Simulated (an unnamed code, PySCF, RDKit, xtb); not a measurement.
# Which structure has the formula SbHF−?

Only the formula SbHF− is given (charge -1). Aim: find the structure of lowest free energy at 298.15 K, then its properties.

Plan: many cheap relaxations first (GFN2-xTB), then density-functional screening, relaxation at B3LYP-D3(BJ)/def2-SVPD, vibrations and a final energy. The numbers are computed, not measured.

3 further runs of the same task are left out: 3 set aside as unsound or not needed.

## Step 1: Drawing up candidates

All bonding patterns within simple valence rules are listed by program: one Lewis structure each, at most two rings and one unusual centre or charged pair. O–O, O–halogen and N–halogen bonds and N–N–N chains are not drawn. That gives 1 candidate.

```csv
label,SMILES,spin
c576,[F][SbH-],singlet
```

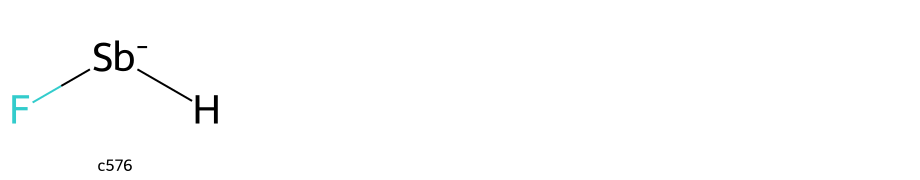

Structural formulas of the candidates.

Candidates are built by distance geometry, with a force field where one applies, in up to four conformers (letters a to d). 2 starts with atoms placed at random are added, to find patterns that the rules miss.

## Step 2: Cheap relaxation of all starts

All 3 starts are relaxed the same way. One of them, c864 (atoms placed at random), in full:

start.xyz

```xyz
3
c864
F      0.486240     0.417480     0.937100
Sb    -1.335320    -0.278350     0.675090
H      1.002360     1.029390     0.723380
```

The run is started by

```sh
$ xtb start.xyz --gfn 2 --opt --chrg -1
```

The log of the run (excerpt; [...] marks lines left out):

```text
* xtb version 6.7.1
[...]
          :  # basis functions                  15          :
[...]
          :  # electrons                        14          :
[...]
          :  Hamiltonian                  GFN2-xTB          :
[...]
          :  net charge                         -1          :
          :  unpaired electrons                  0          :
[...]
   *** convergence criteria satisfied after 36 iterations ***
[...]
   *** GEOMETRY OPTIMIZATION CONVERGED AFTER 20 ITERATIONS ***
[...]
   *** convergence criteria satisfied after 3 iterations ***
[...]
         ::                     SUMMARY                     ::
         :::::::::::::::::::::::::::::::::::::::::::::::::::::
         :: total energy              -7.650829336882 Eh    ::
         :: gradient norm              0.000012528997 Eh/a0 ::
         :: HOMO-LUMO gap              0.515096035573 eV    ::
         ::.................................................::
         :: SCC energy                -7.663849960335 Eh    ::
         :: -> isotropic ES           -0.727553811966 Eh    ::
         :: -> anisotropic ES         -0.005783982279 Eh    ::
         :: -> anisotropic XC         -0.000027623382 Eh    ::
         :: -> dispersion             -0.000640750380 Eh    ::
         :: repulsion energy           0.013020623453 Eh    ::
         :: add. restraining           0.000000000000 Eh    ::
         :: total charge              -1.000000000000 e     ::
         :::::::::::::::::::::::::::::::::::::::::::::::::::::
[...]
         7        1.9999           -0.5014265             -13.6445 (HOMO)
         8        0.0001           -0.4824971             -13.1294 (LUMO)
[...]
     #   Z          covCN         q      C6AA      α(0)
     1   9 F        0.807    -0.034     9.652     3.670
     2  51 Sb       0.424    -1.548   651.240    51.183
     3   1 H        1.092     0.582     0.251     0.782
[...]
     #   Z sym  total        # sym  WBO       # sym  WBO       # sym  WBO
 ---------------------------------------------------------------------------
     1   9 F    1.428 --     2 Sb   0.787     3 H    0.640
     2  51 Sb   0.808 --     1 F    0.787
     3   1 H    0.661 --     1 F    0.640
 ---------------------------------------------------------------------------
[...]
molecular dipole:
                 x           y           z       tot (Debye)
 q only:        4.732       1.460      -1.021
   full:        4.491       1.422      -1.093      12.291
molecular quadrupole (traceless):
[...]
          | TOTAL ENERGY               -7.650829336882 Eh   |
          | GRADIENT NORM               0.000012528997 Eh/α |
          | HOMO-LUMO GAP               0.515096035573 eV   |
           -------------------------------------------------
[...]
```

## Step 3: What the search left

3 of the 3 relaxations converged; 1 ended on a minimum already found. 2 distinct structures remain:

```csv
label,start,SMILES after,spin,energy (kcal/mol)
c779,random and drawn,[F][SbH-],singlet,0.0
c864,random,[F][H][Sb] ‡,singlet,10.1
```

‡ marks the bonded skeleton alone, with all bonds drawn single: no Lewis structure was assigned that passes a check against the bond lengths.

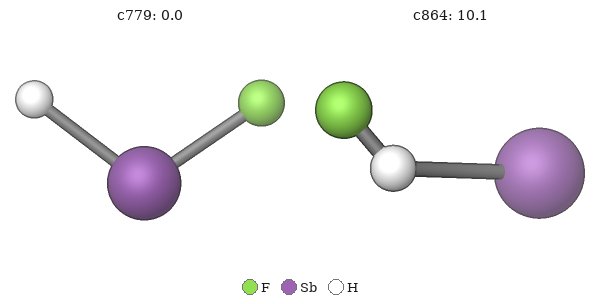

The 2 lowest minima that did not fall apart, with their GFN2-xTB energies in kcal/mol.

## Step 4: Single points on the low minima

A choice of the minima (the low ones first, few conformers of a pattern, up to a cap) and the lowest that fell apart get a single point at r2SCAN-D4/def2-SVPD on the tight-binding geometry, and one at HF/STO-3G for comparison. The lowest singlets are also tried as triplets at the same geometry (label ending in t). The first, c779:

input.yaml

```yaml
basis:
  gaussian:
    orbitals: def2-SVPD
crystal:
  periodic: [false, false, false]
  atoms:
    - {symbol: F, position_ang: [-1.594832, -0.829287, 0.140759]}
    - {symbol: Sb, position_ang: [0.334393, -0.210273, -0.798862]}
    - {symbol: H, position_ang: [1.912028, -1.395430, 0.072173]}
scf:
  lower_state_search: "off"
total_charge: -1
hamiltonian:
  xc: {name: r2SCAN}
  dispersion: d4
magnetization:
  spin_polarized: false
  initial_magnetization: 0
```

The run is started by

```sh
$ dft run input.yaml --threads 1 --pin off --max-ram 2610MiB --events-out events.jsonl --progress --plain --runs-dir runs
```

The log of the run (excerpt; [...] marks lines left out):

```text
Warning: RAYON_NUM_THREADS=1 ignored (pool sized by the plan → 1); use --threads N
Functional definition: r2SCAN
  name "r2SCAN"
[...]
613 factors; their error is unknown
[...]
mean field -9270.22845025 eV, -340.6746119600 hartree, gradient 5.8e-6 eV, S^2 0.000000; 0 other end points of the search recorded, 0 dependent functions left out
reference -9270.22845919 eV, -340.6746122889 hartree; 17, 17 occupied and 46, 46 virtual orbitals, 613 factors
Total energy: -9270.24086544 eV, -340.6750682101 hartree
Checks for a lower state left out: stability, starts, cluster_reference, orbital_swaps, neighbouring_geometries, increment
```

It took 2.9 s on 1 thread of Intel Xeon at 2.50GHz (Skylake/Cascade Lake), shared host.

Relative energies in kcal/mol, each column from its lowest structure that stays in one piece:

```csv
label,SMILES,spin,GFN2-xTB,HF/STO-3G,r2SCAN-D4/def2-SVPD
c779,[F][SbH-],singlet,0.0,0.0,0.0
c864t,[F][H][Sb] ‡,triplet,–,–,0.1
c779t,[F][SbH-],triplet,–,–,11.5
c864,[F][H][Sb] ‡,singlet,10.1,22.2,27.5
```

‡ marks the bonded skeleton alone, with all bonds drawn single: no Lewis structure was assigned that passes a check against the bond lengths.

## Step 5: Third filter: density-functional geometries

3 candidates are relaxed at B3LYP-D3(BJ)/def2-SVPD (chosen among the lowest in one piece, with other spins of them). The first, c779:

input.yaml

```yaml
crystal:
  periodic: [false, false, false]
  atoms:
    - symbol: F
      position_ang: [-1.594832, -0.829287, 0.140759]
    - symbol: Sb
      position_ang: [0.334393, -0.210273, -0.798862]
    - symbol: H
      position_ang: [1.912028, -1.395430, 0.072173]
basis:
  gaussian:
    orbitals: def2-SVPD
hamiltonian:
  xc: {name: B3LYP}
  dispersion: d3bj
scf:
  lower_state_search: off
total_charge: -1
relax:
  f_tol: 0.003
```

The run is started by

```sh
$ dft run input.yaml --threads 1 --pin off --max-ram 2610MiB --events-out events.jsonl --progress --plain --runs-dir runs
```

The log of the run (excerpt; [...] marks lines left out):

```text
Warning: RAYON_NUM_THREADS=1 ignored (pool sized by the plan → 1); use --threads N
[...]
Functional definition: B3LYP
  name "B3LYP"
[...]
765 factors; integrals over basis functions are off by at most 4.1e-4 eV
[...]
mean field -9271.36312718 eV, -340.7163105682 hartree, gradient 3.8e-6 eV, S^2 0.000000; 0 other end points of the search recorded, 0 dependent functions left out
[...]
reference -9271.36331718 eV, -340.7163175507 hartree; 17, 17 occupied and 46, 46 virtual orbitals, 765 factors
relax step   1: F+E_penalty+E_count = -9271.42865863 eV  Δ(F+E_penalty+E_count) = +0.000e0 eV  max|allowed force component| = 1.549e0 eV/Å  Δτ_max = 0.0000 Å  (14 SCF iters, accepted)
[...]
relax step   5: F+E_penalty+E_count = -9272.14774896 eV  Δ(F+E_penalty+E_count) = -9.348e-4 eV  max|allowed force component| = 5.782e-3 eV/Å  Δτ_max = 0.0147 Å  (22 SCF iters, accepted)
[...]
relax step   6: F+E_penalty+E_count = -9272.14775462 eV  Δ(F+E_penalty+E_count) = -5.664e-6 eV  max|allowed force component| = 4.067e-4 eV/Å  Δτ_max = 0.0013 Å  (13 SCF iters, accepted)
Total energy: -9272.14794217 eV, -340.7451519871 hartree
Atom 0 at    -1.271862    -0.905608     0.157881 Å, force    -0.000140    -0.000066     0.000089 eV/Å
Atom 1 at     0.440736    -0.215567    -0.812451 Å, force    -0.000168     0.000407    -0.000365 eV/Å
Atom 2 at     1.482715    -1.313815     0.068640 Å, force     0.000307    -0.000340     0.000276 eV/Å
Dipole moment:     0.282603     0.236966    -0.279438 e Å
Checks for a lower state left out: stability, starts, cluster_reference, orbital_swaps, neighbouring_geometries, increment
```

Wall time 25 s (1 thread of Intel Xeon at 2.50GHz (Skylake/Cascade Lake), shared host).

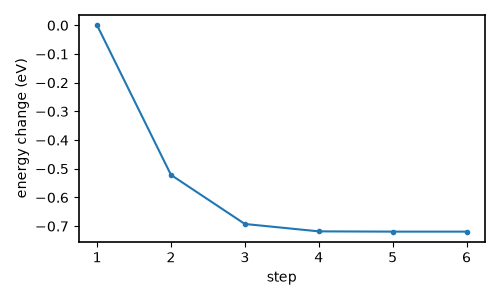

Energy along the run, all evaluated steps.

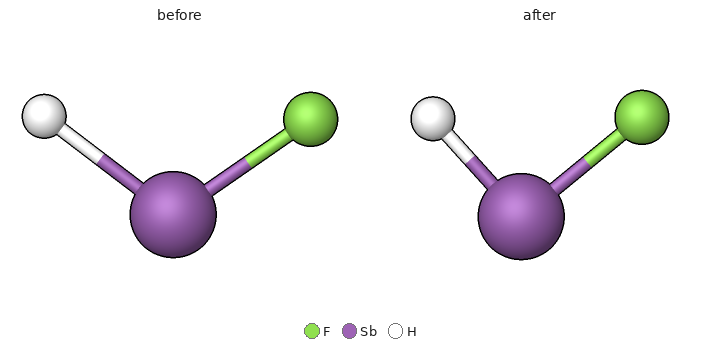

Before and after, at one scale.

After the run. Bond lengths: F1–Sb2 2.086 Å, Sb2–H3 1.752 Å. Angles: F1–Sb2–H3 92.7°.

## Step 6: Ranking at B3LYP-D3(BJ)/def2-SVPD

```csv
label,spin,r2SCAN-D4/def2-SVPD (kcal/mol),"B3LYP-D3(BJ)/def2-SVPD, relaxed (kcal/mol)",time,note
c779,singlet,0.0,0.0,25 s,
c864t,triplet,0.1,10.3,72 s,fell apart ([FH].[Sb] ‡)
c779t,triplet,11.5,18.6,58 s,
```

‡ marks the bonded skeleton alone, with all bonds drawn single: no Lewis structure was assigned that passes a check against the bond lengths.

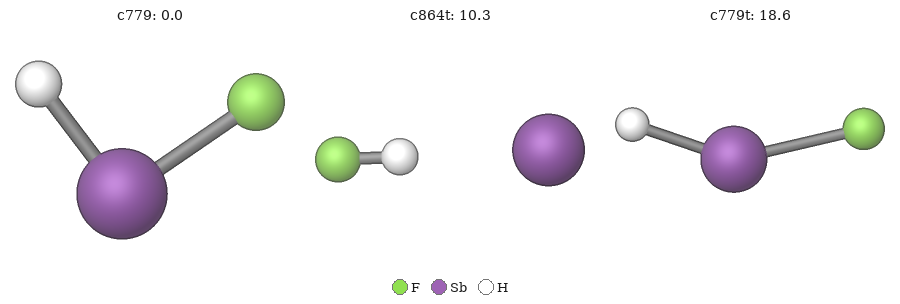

The relaxed structures, with energies at B3LYP-D3(BJ)/def2-SVPD in kcal/mol.

## Step 7: Are they minima? Harmonic frequencies

The lowest few in one piece go on as finalists (c864t drops out). Harmonic vibrations at B3LYP-D3(BJ)/def2-SVPD test each finalist and give the zero-point energy and the thermal terms. The first, c779:

input.yaml

```yaml
basis:
  gaussian:
    orbitals: def2-SVPD
crystal:
  periodic: [false, false, false]
  atoms:
    - {symbol: F, position_ang: [-1.271862, -0.905608, 0.157881]}
    - {symbol: Sb, position_ang: [0.440736, -0.215567, -0.812451]}
    - {symbol: H, position_ang: [1.482715, -1.313815, 0.068640]}
total_charge: -1
hamiltonian:
  xc: {name: B3LYP}
  dispersion: d3bj
scf:
  lower_state_search: off
phonons: {}
```

The run is started by

```sh
$ dft run input.yaml --threads 1 --pin off --max-ram 2610MiB --events-out events.jsonl --progress --plain --runs-dir runs
```

The log of the run (excerpt; [...] marks lines left out):

```text
Warning: RAYON_NUM_THREADS=1 ignored (pool sized by the plan → 1); use --threads N
[... 2 set-up lines as earlier in the session ...]
[...]
766 factors; integrals over basis functions are off by at most 2.9e-4 eV
[...]
mean field -9272.08944627 eV, -340.7430023023 hartree, gradient 2.6e-6 eV, S^2 0.000000; 0 other end points of the search recorded, 0 dependent functions left out
[...]
reference -9272.08963255 eV, -340.7430091482 hartree; 17, 17 occupied and 46, 46 virtual orbitals, 766 factors
[...]
766 factors; integrals over basis functions are off by at most 2.9e-4 eV
mean field -9272.08943127 eV, -340.7430017514 hartree, gradient 2.5e-6 eV, S^2 0.000000; 0 other end points of the search recorded, 0 dependent functions left out
[...]
reference -9272.08961759 eV, -340.7430085983 hartree; 17, 17 occupied and 46, 46 virtual orbitals, 766 factors
[...]
766 factors; integrals over basis functions are off by at most 2.9e-4 eV
[...]
reference -9272.08962954 eV, -340.7430090377 hartree; 17, 17 occupied and 46, 46 virtual orbitals, 766 factors
[...]
766 factors; integrals over basis functions are off by at most 2.9e-4 eV
[...]
mean field -9272.08943457 eV, -340.7430018727 hartree, gradient 1.0e-6 eV, S^2 0.000000; 0 other end points of the search recorded, 0 dependent functions left out
[...]
reference -9272.08962085 eV, -340.7430087180 hartree; 17, 17 occupied and 46, 46 virtual orbitals, 766 factors
Total energy: -9272.14794351 eV, -340.7451520366 hartree
Atom 0 at    -1.271862    -0.905608     0.157881 Å, force    -0.000162    -0.000074     0.000100 eV/Å
Atom 1 at     0.440736    -0.215567    -0.812451 Å, force    -0.000138     0.000403    -0.000367 eV/Å
Atom 2 at     1.482715    -1.313815     0.068640 Å, force     0.000300    -0.000330     0.000267 eV/Å
Dipole moment:     0.282602     0.236967    -0.279438 e Å
Vibrations: 450.87 597.06 1769.09 cm⁻¹, zero-point energy 0.174633 eV
Checks for a lower state left out: stability, starts, cluster_reference, orbital_swaps, neighbouring_geometries, increment
```

It took 51 s on 1 thread of Intel Xeon at 2.50GHz (Skylake/Cascade Lake), shared host.

## Step 8: Thermal terms of the finalists

At 298.15 K and 1 atm, ideal gas, rigid rotor and harmonic oscillator:

| label | SMILES | spin | point group | lowest mode (cm⁻¹) | zero-point (kcal/mol) | G − E (kcal/mol) |
| --- | --- | --- | --- | --- | --- | --- |
| c779 | [F][SbH-] | singlet | Cs | 451 | 4.0 | -12.2 |
| c779t | [F][SbH-] | triplet | Cs | 256 | 2.8 | -14.1 |

## Step 9: The final energy

Single points at CCSD(T)/def2-TZVPPD on the refined geometries decide the order.

c779, CCSD(T)/def2-TZVPPD:

input.yaml

```yaml
basis:
  gaussian:
    orbitals: def2-TZVPPD.json
crystal:
  periodic: [false, false, false]
  atoms:
    - symbol: F
      position_ang: [-1.271862, -0.905608, 0.157881]
    - symbol: Sb
      position_ang: [0.440736, -0.215567, -0.812451]
    - symbol: H
      position_ang: [1.482715, -1.313815, 0.068640]
total_charge: -1
correlation:
  method: ccsd_t
  frozen_orbitals: {F: 1, Sb: 4, H: 0}
```

The basis set def2-TZVPPD is read from a file made from the Basis Set Exchange's data (not shown).

The run is started by

```sh
$ dft run input.yaml --threads 1 --pin off --max-ram 2610MiB --events-out events.jsonl --progress --plain --runs-dir runs
```

The log of the run (excerpt; [...] marks lines left out):

```text
Warning: RAYON_NUM_THREADS=1 ignored (pool sized by the plan → 1); use --threads N
Functional definition: HF
  name "HF"
[...]
851 factors; integrals over basis functions are off by at most 5.7e-4 eV
[...]
mean field -9234.14748659 eV, -339.3486610022 hartree, gradient 1.1e-6 eV, S^2 0.000000; 0 other end points of the search recorded, 0 dependent functions left out
5 core orbitals not correlated: weight in the atoms' cores, before any rotation towards them, 1.000 or more for the frozen orbitals, at most 0.000 for the correlated occupied ones
reference -9234.14748659 eV, -339.3486610022 hartree; 12, 12 occupied and 96, 96 virtual orbitals, 851 factors
second order -16.71176478 eV of doubles, -0.00000000 eV of singles
cycle   1  -16.15292291 eV  change    5.6e-1 eV  update   1.1e-1
[...]
cycle  11  -16.65099536 eV  change    2.8e-5 eV  update   9.0e-6
perturbative correction -0.51987686 eV, -0.0191051220 hartree
Total energy: -9251.31835880 eV, -339.9796789172 hartree
```

Wall time 24 s (1 thread of Intel Xeon at 2.50GHz (Skylake/Cascade Lake), shared host).

## Step 10: c779t at CCSD(T)/def2-TZVPPD

input.yaml

```yaml
basis:
  gaussian:
    orbitals: def2-TZVPPD.json
crystal:
  periodic: [false, false, false]
  atoms:
    - {symbol: F, position_ang: [-1.859672, -0.677780, 0.040527]}
    - {symbol: Sb, position_ang: [0.397492, -0.561219, -0.469802]}
    - {symbol: H, position_ang: [2.113769, -1.195991, -0.156655]}
correlation:
  method: ccsd_t
  frozen_orbitals: {F: 1, Sb: 4, H: 0}
scf:
  omitted_lower_state_checks: [cluster_reference]
total_charge: -1
magnetization:
  spin_polarized: true
  initial_magnetization: 2
```

The basis set def2-TZVPPD is read from a file made from the Basis Set Exchange's data (not shown).

The run is started by

```sh
$ dft run input.yaml --threads 1 --pin off --max-ram 2610MiB --events-out events.jsonl --progress --plain --runs-dir runs
```

The log of the run (excerpt; [...] marks lines left out):

```text
Warning: RAYON_NUM_THREADS=1 ignored (pool sized by the plan → 1); use --threads N
[... 2 set-up lines as earlier in the session ...]
[...]
851 factors; integrals over basis functions are off by at most 8.0e-4 eV
[...]
mean field -9233.43162293 eV, -339.3223534979 hartree, gradient 4.9e-6 eV, S^2 2.014858; 2 other end points of the search recorded, 0 dependent functions left out
5 core orbitals not correlated: weight in the atoms' cores, before any rotation towards them, 1.000 or more for the frozen orbitals, at most 0.000 for the correlated occupied ones
reference -9233.43162293 eV, -339.3223534979 hartree; 13, 11 occupied and 95, 97 virtual orbitals, 851 factors
second order -16.42550757 eV of doubles, -0.00000000 eV of singles
cycle   1  -15.81729264 eV  change    6.1e-1 eV  update   1.2e-1
[...]
cycle  13  -16.33464592 eV  change   -1.3e-5 eV  update   2.6e-5
perturbative correction -0.51568993 eV, -0.0189512552 hartree
Total energy: -9250.28195877 eV, -339.9415919185 hartree
Checks for a lower state left out: cluster_reference
```

Wall time 65 s (1 thread of Intel Xeon at 2.50GHz (Skylake/Cascade Lake), shared host); peak memory 0.82 GiB.

## Step 11: Putting it together

Energies in kcal/mol from c779; G adds the thermal terms to the CCSD(T)/def2-TZVPPD energy. The columns left of the relaxed level are at the tight-binding geometries.

```
label     SMILES     spin  r2SCAN-D4/def2-SVPD  B3LYP-D3(BJ)/def2-SVPD  HF/def2-TZVPPD  MP2/def2-TZVPPD  CCSD(T)/def2-TZVPPD     G  share at equilibrium     T1
 c779  [F][SbH-]  singlet                  0.0                     0.0             0.0              0.0                  0.0   0.0               100.0 %  0.015
c779t  [F][SbH-]  triplet                 11.5                    18.6            16.5             23.1                 23.9  22.0               < 0.1 %  0.019
```

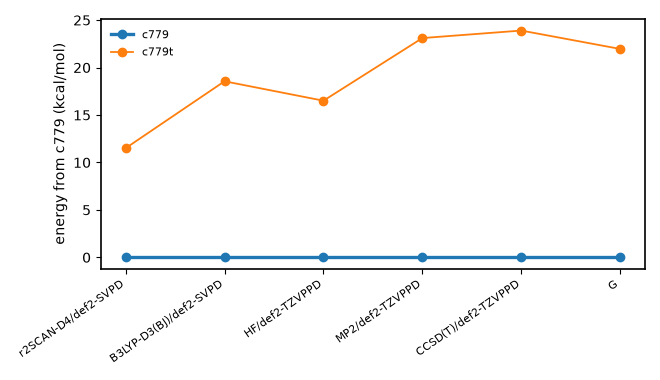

The finalists at each level, measured from c779.

Lowest found: c779, `[F][SbH-]`, a singlet of point group Cs. Bond lengths: F1–Sb2 2.086 Å, Sb2–H3 1.752 Å. Angles: F1–Sb2–H3 92.7°.

```xyz
3

F    -1.2719   -0.9056    0.1579
Sb    0.4407   -0.2156   -0.8125
H     1.4827   -1.3138    0.0686
```

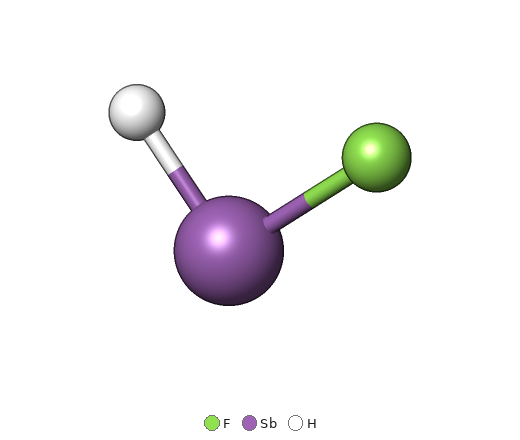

The lowest structure found, seen from a chosen angle (fluorine green, antimony purple, hydrogen white).

## Step 12: Density, orbitals and dipole (PBE0/def2-TZVPD)

input.yaml

```yaml
crystal:
  periodic: [false, false, false]
  atoms:
    - symbol: F
      position_ang: [-1.271862, -0.905608, 0.157881]
    - symbol: Sb
      position_ang: [0.440736, -0.215567, -0.812451]
    - symbol: H
      position_ang: [1.482715, -1.313815, 0.068640]
basis:
  gaussian:
    orbitals: def2-TZVPD
output:
  forces: true
  orbitals: {seedname: orbitals}
hamiltonian:
  xc: {name: PBE0}
total_charge: -1
```

The run is started by

```sh
$ dft run input.yaml --threads 1 --pin off --max-ram 2610MiB --events-out events.jsonl --progress --plain --runs-dir runs
```

The log of the run (excerpt; [...] marks lines left out):

```text
Warning: RAYON_NUM_THREADS=1 ignored (pool sized by the plan → 1); use --threads N
Functional definition: PBE0
  name "PBE0"
[...]
731 factors; their error is unknown
[...]
mean field -9270.76043095 eV, -340.6941618904 hartree, gradient 8.4e-6 eV, S^2 0.000000; 0 other end points of the search recorded, 0 dependent functions left out
[...]
reference -9270.76045666 eV, -340.6941628350 hartree; 17, 17 occupied and 88, 88 virtual orbitals, 731 factors
Total energy: -9270.76045666 eV, -340.6941628350 hartree
Atom 0 at    -1.271862    -0.905608     0.157881 Å, force     0.719842     0.291259    -0.409034 eV/Å
Atom 1 at     0.440736    -0.215567    -0.812451 Å, force    -0.590697    -0.429383     0.520181 eV/Å
Atom 2 at     1.482715    -1.313815     0.068640 Å, force    -0.129145     0.138124    -0.111148 eV/Å
Dipole moment:     0.240969     0.200212    -0.236483 e Å
```

It took 4.8 s on 1 thread of Intel Xeon at 2.50GHz (Skylake/Cascade Lake), shared host.

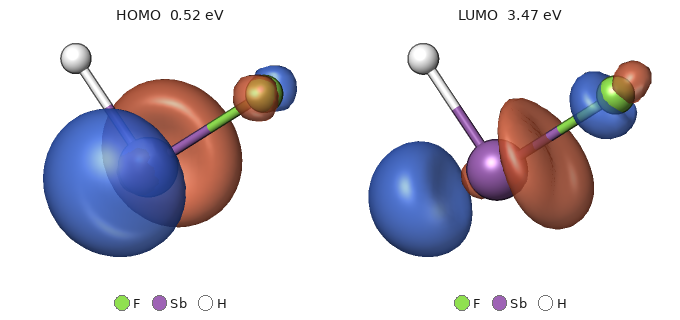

Frontier orbitals of this run, surfaces at ±0.2 Å^-3/2.

(Part 1 of 2 ends here.)
